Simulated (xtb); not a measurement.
**C2H3AlClF (charge −1): property calculation**

The run: property calculation of C2H3AlClF, charge −1, multiplicity 2. Method and program: GFN1-xTB (xtb 6.7.1).

The geometry was optimised with GFN2-xTB.

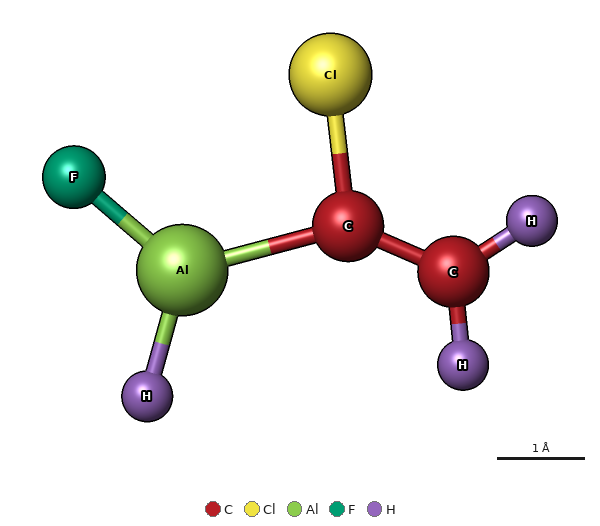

Fig. 1: The input geometry (ball-and-stick view, seen on its broad side). Sticks mark near contacts. Bond lengths as drawn: Al–C 1.98 Å, Al–F 1.64 Å, Al–H 1.51 Å, C–C 1.33 Å, C–Cl 1.76 Å and C–H 1.08 Å.

**Input file (mol.json)**
```
{
 "schema_name": "qcschema_molecule",
 "schema_version": 2,
 "symbols": [
  "C",
  "C",
  "Cl",
  "Al",
  "F",
  "H",
  "H",
  "H"
 ],
 "geometry": [
  -2.65671116,
  -0.10700196,
  1.39531519,
  -0.38996766,
  0.52218424,
  0.53764598,
  1.03508804,
  3.35345129,
  1.53340693,
  2.34206798,
  -0.70006794,
  -1.71309342,
  4.98058107,
  0.84507418,
  -2.26968958,
  -3.72584261,
  1.03809648,
  2.70504279,
  -3.50880945,
  -1.84872663,
  0.77139187,
  2.09763568,
  -3.21091492,
  -3.0652775
 ],
 "molecular_charge": -1,
 "molecular_multiplicity": 2
}
```

**File xcontrol**
```
$scc
   guess=sad
$end
```

Run as:
```bash
xtb mol.json --acc 0.01 --iterations 50 -I xcontrol --vfukui --gfn 1 --parallel 1 | tee mol.out
```

**The program's output**
```
* xtb version 6.7.1
   ID    Z sym.   atoms
    1    6 C      1, 2
    2   17 Cl     3
    3   13 Al     4
    4    9 F      5
    5    1 H      6-8

           -------------------------------------------------
          |                Calculation Setup                |
           -------------------------------------------------

          program call               : xtb mol.json --acc 0.01 --iterations 50 -I xcontrol --vfukui --gfn 1 --parallel 1
          coordinate file            : mol.json
          omp threads                :                     1

molecular fragmentation (1/2 indicates fragments):
11111112
# atoms in fragment 1/2:     7     1
 fragment masses (1/2) :      107.47        1.01
CMA distance (Bohr)    :   5.307
constraining FC (au)   :  0.0500

           -------------------------------------------------
          |                 G F N 1 - x T B                 |
           -------------------------------------------------

      * Hamiltonian:
        H0-scaling (s, p, d)           1.850000    2.250000    2.000000
        zeta-weighting                 0.000000
      * Dispersion:
        s8                             2.400000
        a1                             0.630000
        a2                             5.000000
        s9                             0.000000
      * Repulsion:
        kExp                           1.500000
        rExp                           1.000000
      * Coulomb:
        alpha                          2.000000
        third order                    atomic
        anisotropic                    false
      * Halogen bond correction:
        rad-scale                      1.300000
        damping                        0.440000

          ...................................................
          :                      SETUP                      :
          :.................................................:
          :  # basis functions                  38          :
          :  # atomic orbitals                  36          :
          :  # shells                           18          :
          :  # electrons                        29          :
          :  # halogen bonds                     0          :
          :  max. iterations                    50          :
          :  Hamiltonian                  GFN1-xTB          :
          :  restarted?                      false          :
          :  GBSA solvation                  false          :
          :  PC potential                    false          :
          :  electronic temp.          300.0000000     K    :
          :  accuracy                    0.0100000          :
          :  -> integral cutoff          0.4500000E+02      :
          :  -> integral neglect         0.1000000E-09      :
          :  -> SCF convergence          0.1000000E-07 Eh   :
          :  -> wf. convergence          0.2000000E-06 e    :
          :  Broyden damping             0.4000000          :
          :  net charge                         -1          :
          :  unpaired electrons                  0          :
          ...................................................

 iter      E             dE          RMSdq      gap      omega  full diag
   1    -16.7334339 -0.167334E+02  0.744E+00    0.79       0.0  T
   2    -16.7651998 -0.317659E-01  0.651E+00    0.79       1.0  T
   3    -16.7678261 -0.262625E-02  0.245E+00    0.55       1.0  T
   4    -16.8013929 -0.335668E-01  0.113E+00    0.13       1.0  T
   5    -16.7848117  0.165812E-01  0.164E+00    0.23       1.0  T
   6    -16.8127384 -0.279267E-01  0.247E-01    0.03       1.0  T
   7    -16.8132553 -0.516849E-03  0.744E-02    0.02       1.0  T
   8    -16.8131372  0.118119E-03  0.125E-01    0.02       1.0  T
   9    -16.8132099 -0.727443E-04  0.917E-02    0.01       1.0  T
  10    -16.8133046 -0.947026E-04  0.661E-03    0.02       5.3  T
  11    -16.8133013  0.334226E-05  0.187E-02    0.01       1.9  T
  12    -16.8133048 -0.354433E-05  0.545E-03    0.02       6.5  T
  13    -16.8133051 -0.288608E-06  0.184E-03    0.02      19.2  T
  14    -16.8133052 -0.368639E-07  0.134E-04    0.02     264.4  T
  15    -16.8133052 -0.193015E-09  0.160E-05    0.02    2216.1  T
  16    -16.8133052 -0.276401E-11  0.434E-07    0.02   81456.6  T
  17    -16.8133052  0.355271E-14  0.415E-07    0.02   85183.1  T

   *** convergence criteria satisfied after 17 iterations ***

         #    Occupation            Energy/Eh            Energy/eV
      -------------------------------------------------------------
         1        2.0000           -0.7196055             -19.5815
       ...           ...                  ...                  ...
         9        2.0000           -0.3110402              -8.4638
        10        2.0000           -0.3097122              -8.4277
        11        2.0000           -0.2920732              -7.9477
        12        2.0000           -0.2864315              -7.7942
        13        2.0000           -0.2262371              -6.1562
        14        2.0000           -0.2161427              -5.8815
        15        0.5777           -0.0420112              -1.1432 (HOMO)
        16        0.4223           -0.0414163              -1.1270 (LUMO)
        17                          0.0198555               0.5403
        18                          0.0713963               1.9428
        19                          0.0991185               2.6972
        20                          0.1082784               2.9464
       ...                                ...                  ...
        36                          1.2400728              33.7441
      -------------------------------------------------------------
                  HL-Gap            0.0005950 Eh            0.0162 eV
             Fermi-level           -0.0853954 Eh           -2.3237 eV

 SCC (total)                   0 d,  0 h,  0 min,  0.007 sec
 SCC setup                      ...        0 min,  0.000 sec (  0.984%)
 Dispersion                     ...        0 min,  0.000 sec (  0.654%)
 classical contributions        ...        0 min,  0.000 sec (  0.174%)
 integral evaluation            ...        0 min,  0.002 sec ( 23.160%)
 iterations                     ...        0 min,  0.002 sec ( 34.817%)
 molecular gradient             ...        0 min,  0.003 sec ( 38.779%)
 printout                       ...        0 min,  0.000 sec (  1.359%)

         :::::::::::::::::::::::::::::::::::::::::::::::::::::
         ::                     SUMMARY                     ::
         :::::::::::::::::::::::::::::::::::::::::::::::::::::
         :: total energy             -16.702697271688 Eh    ::
         :: gradient norm              0.112080376745 Eh/a0 ::
         :: HOMO-LUMO gap              0.016190310063 eV    ::
         ::.................................................::
         :: SCC energy               -16.813305150882 Eh    ::
         :: -> electrostatic           0.125161498709 Eh    ::
         :: repulsion energy           0.113251703745 Eh    ::
         :: dispersion energy         -0.002643824552 Eh    ::
         :: halogen bond corr.         0.000000000000 Eh    ::
         :: add. restraining           0.000000000000 Eh    ::
         :: total charge              -1.000000000000 e     ::
         :::::::::::::::::::::::::::::::::::::::::::::::::::::

Fukui index Calculation

Run single point for reduced species

 iter      E             dE          RMSdq      gap      omega  full diag
   1    -16.7339135 -0.167339E+02  0.149E+00    0.02       0.0  T
   2    -16.7157141  0.181994E-01  0.262E+00    0.45       1.0  T
   3    -16.7375411 -0.218270E-01  0.183E+00    0.12       1.0  T
   4    -16.6617342  0.758069E-01  0.304E+00    0.24       1.0  T
   5    -16.7266893 -0.649551E-01  0.200E+00    0.21       1.0  T
   6    -16.7422449 -0.155556E-01  0.117E+00    0.03       1.0  T
   7    -16.7414566  0.788307E-03  0.121E+00    0.03       1.0  T
   8    -16.7537277 -0.122711E-01  0.368E-01    0.02       1.0  T
   9    -16.7544184 -0.690723E-03  0.266E-01    0.04       1.0  T
  10    -16.7545363 -0.117943E-03  0.227E-01    0.02       1.0  T
  11    -16.7549004 -0.364113E-03  0.108E-01    0.04       1.0  T
  12    -16.7550015 -0.101022E-03  0.121E-03    0.03      29.1  T
  13    -16.7550015 -0.593764E-08  0.995E-04    0.03      35.5  T
  14    -16.7550013  0.161234E-06  0.442E-03    0.03       8.0  T
  15    -16.7550015 -0.169568E-06  0.273E-04    0.03     129.7  T
  16    -16.7550015 -0.642064E-09  0.677E-05    0.03     522.1  T
  17    -16.7550015 -0.353495E-10  0.177E-05    0.03    1998.0  T
  18    -16.7550015 -0.749623E-12  0.151E-05    0.03    2341.4  T
  19    -16.7550015 -0.193268E-11  0.135E-06    0.03   26232.5  T
  20    -16.7550015  0.106581E-13  0.123E-06    0.03   28839.0  T
     SCC iter.                  ...        0 min,  0.002 sec
     gradient                   ...        0 min,  0.003 sec

Run single point for oxidized species

 iter      E             dE          RMSdq      gap      omega  full diag
   1    -16.6426792 -0.166427E+02  0.149E+00    4.74       0.0  T
   2    -16.6594063 -0.167271E-01  0.109E+00    4.34       1.0  T
   3    -16.6615023 -0.209603E-02  0.607E-01    4.33       1.0  T
   4    -16.6617166 -0.214253E-03  0.305E-01    4.31       1.0  T
   5    -16.6617649 -0.483802E-04  0.541E-02    4.30       1.0  T
   6    -16.6617696 -0.467756E-05  0.998E-03    4.31       3.5  T
   7    -16.6617699 -0.279055E-06  0.381E-03    4.31       9.3  T
   8    -16.6617699 -0.962735E-08  0.135E-03    4.31      26.2  T
   9    -16.6617699 -0.918238E-09  0.653E-04    4.31      54.2  T
  10    -16.6617699 -0.368867E-08  0.442E-05    4.31     800.4  T
  11    -16.6617699 -0.810374E-11  0.240E-05    4.31    1475.9  T
  12    -16.6617699 -0.385469E-11  0.768E-06    4.31    4605.3  T
  13    -16.6617699 -0.447642E-12  0.179E-06    4.31   19724.8  T
  14    -16.6617699 -0.284217E-13  0.454E-07    4.31   77939.5  T
     SCC iter.                  ...        0 min,  0.002 sec
     gradient                   ...        0 min,  0.003 sec

Fukui functions:
     #        f(+)     f(-)     f(0)
     1C       0.090    0.160    0.125
     2C      -0.022    0.053    0.015
     3Cl      0.145    0.205    0.175
     4Al      0.607    0.286    0.446
     5F       0.016    0.064    0.040
     6H       0.055    0.063    0.059
     7H       0.043    0.058    0.050
     8H       0.067    0.111    0.089
           -------------------------------------------------
          |                Property Printout                |
           -------------------------------------------------

    * Orbital Energies and Occupations

         #    Occupation            Energy/Eh            Energy/eV
      -------------------------------------------------------------
         1        2.0000           -0.7196055             -19.5815
       ...           ...                  ...                  ...
         3        2.0000           -0.4355884             -11.8530
         4        2.0000           -0.3890661             -10.5870
         5        2.0000           -0.3534792              -9.6187
         6        2.0000           -0.3380615              -9.1991
         7        2.0000           -0.3281641              -8.9298
         8        2.0000           -0.3167354              -8.6188
         9        2.0000           -0.3110402              -8.4638
        10        2.0000           -0.3097122              -8.4277
        11        2.0000           -0.2920732              -7.9477
        12        2.0000           -0.2864315              -7.7942
        13        2.0000           -0.2262371              -6.1562
        14        2.0000           -0.2161427              -5.8815
        15        0.5777           -0.0420112              -1.1432 (HOMO)
        16        0.4223           -0.0414163              -1.1270 (LUMO)
        17                          0.0198555               0.5403
        18                          0.0713963               1.9428
        19                          0.0991185               2.6972
        20                          0.1082784               2.9464
        21                          0.1354506               3.6858
        22                          0.1489708               4.0537
        23                          0.1531885               4.1685
        24                          0.1656337               4.5071
        25                          0.1694074               4.6098
        26                          0.1836290               4.9968
       ...                                ...                  ...
        36                          1.2400728              33.7441
      -------------------------------------------------------------
                  HL-Gap            0.0005950 Eh            0.0162 eV
             Fermi-level           -0.0853954 Eh           -2.3237 eV

  Mulliken/CM5 charges         n(s)   n(p)   n(d)
     1C    -0.23940 -0.33594   1.004  3.235  0.000
     2C    -0.06388 -0.04356   1.132  2.932  0.000
     3Cl   -0.25023 -0.24442   1.914  5.314  0.023
     4Al    0.19555  0.05465   1.312  1.024  0.468
     5F    -0.40874 -0.39448   1.779  5.630  0.000
     6H    -0.01727  0.03659   1.017  0.000  0.000
     7H    -0.01300  0.04132   1.013  0.000  0.000
     8H    -0.20303 -0.11416   1.203  0.000  0.000

Wiberg/Mayer (AO) data.
largest (>0.10) Wiberg bond orders for each atom

 ---------------------------------------------------------------------------
     #   Z sym  total        # sym  WBO       # sym  WBO       # sym  WBO
 ---------------------------------------------------------------------------
     1   6 C    3.613 --     2 C    1.584     6 H    0.961     7 H    0.957
     2   6 C    3.384 --     1 C    1.584     3 Cl   0.852     4 Al   0.850
     3  17 Cl   1.173 --     2 C    0.852     4 Al   0.241
     4  13 Al   2.974 --     5 F    0.978     2 C    0.850     8 H    0.799
                             3 Cl   0.241
     5   9 F    1.022 --     4 Al   0.978
     6   1 H    1.002 --     1 C    0.961
     7   1 H    1.012 --     1 C    0.957
     8   1 H    0.903 --     4 Al   0.799
 ---------------------------------------------------------------------------

Topologies differ in total number of bonds
Writing topology from bond orders to xtbtopo.mol

 dipole moment from electron density (au)
     X       Y       Z
  -1.4106  -0.7500   0.2914  total (Debye):    4.128

           -------------------------------------------------
          | TOTAL ENERGY              -16.702697271688 Eh   |
          | GRADIENT NORM               0.112080376745 Eh/α |
          | HOMO-LUMO GAP               0.016190310063 eV   |
           -------------------------------------------------

------------------------------------------------------------------------
------------------------------------------------------------------------
 total:
 *  cpu-time:     0 d,  0 h,  0 min,  0.024 sec
 * ratio c/w:     1.000 speedup
 SCF:
 *  cpu-time:     0 d,  0 h,  0 min,  0.007 sec
 * ratio c/w:     1.000 speedup
```

**Standard error**
```
normal termination of xtb
```

**Results in brief**

```tsv
quantity	value
outcome	converged
electrons treated	29
total energy	−16.702697 hartree
dispersion energy	−0.002644 hartree
basis functions	38
hardware	1 thread of Intel Xeon (Granite Rapids), 176 GiB of memory available, shared host
peak memory	0.07 GiB
```

**Remarks**

Settings chosen away from the usual ones: method = gfn1-xtb; task = vfukui; x = {"accuracy": 0.01, "max_iter": 50, "guess": "sad"}; geo = {"prev": 1}; partner = anion.
